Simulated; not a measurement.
# LiCl: infrared and Raman lines

LiCl in the hexagonal space group P6₃/mmc, with a = 3.540 Å and c = 5.975 Å. Zone-centre modes computed with PBEsol by linear response on a 3 × 3 × 1 mesh of wavevectors (a plane-wave cutoff of 420 eV and 6 × 6 × 4 k-points), at the computed lattice constants. Each line is drawn with a width of 6 cm⁻¹, chosen for the plot; the lines are those of transverse modes, and the longitudinal ones of polar modes lie higher.

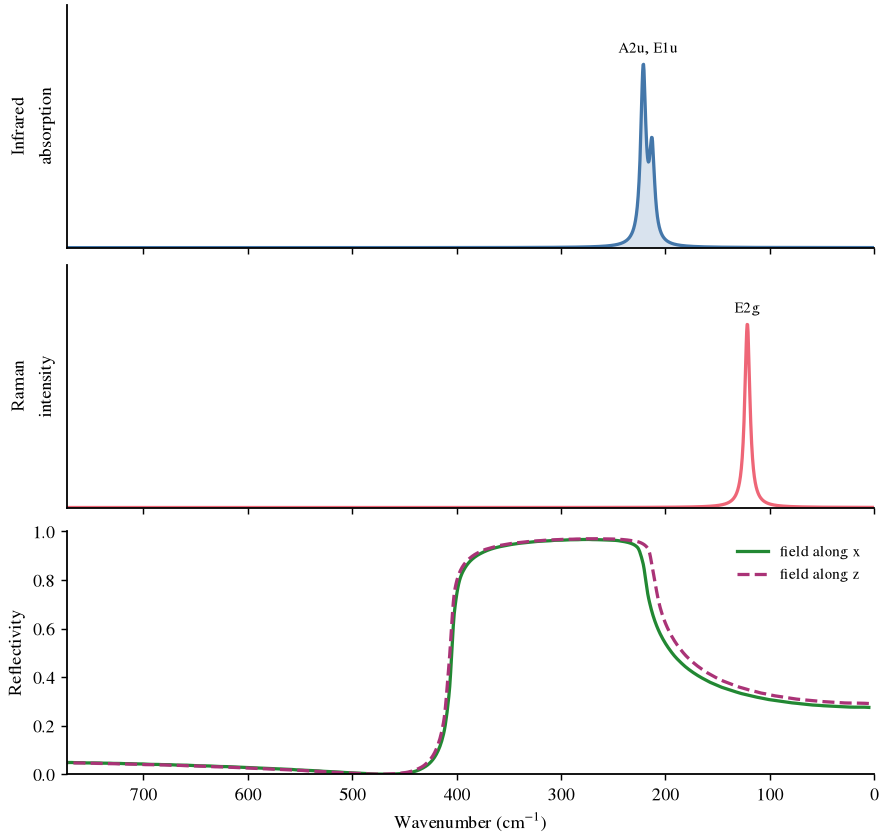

The primitive cell has four atoms, so there are 9 optical modes at the zone centre; they fall on six frequencies. The strongest infrared line is the E1u one at 221.1 cm⁻¹. Only the E2g mode at 121.4 cm⁻¹ shows in the Raman spectrum. No mode appears in both spectra, as must be in a crystal with inversion symmetry. The modes at 180, 201 and 452 cm⁻¹ have next to no strength in either spectrum. With the field along x more than 80 % of the light is reflected from about 220 to 395 cm⁻¹: the reststrahlen band. The reflectivity treats each mode as an oscillator whose damping is assumed to be 2 % of its frequency.

| frequency (cm⁻¹) | modes | infrared (strongest = 100) | Raman (strongest = 100) |
| --- | --- | --- | --- |
| 121.4 | 2 | 0 | 100 |
| 179.5 | 2 | 0 | 0 |
| 201.3 | 1 | 0 | 0 |
| 212.7 | 1 | 52 | 0 |
| 221.1 | 2 | 100 | 0 |
| 451.9 | 1 | 0 | 0 |

This is a hypothetical crystal: its structure was drawn up for calculations, not measured.

Run time: 99 s on 4 threads of Intel Xeon Platinum 8488C (Sapphire Rapids), shared host (DFPT phonons and Raman tensors, PBEsol, LiCl, 4 atoms, k-mesh 6×6×4, cutoff 420 eV, q-mesh 3×3×1).
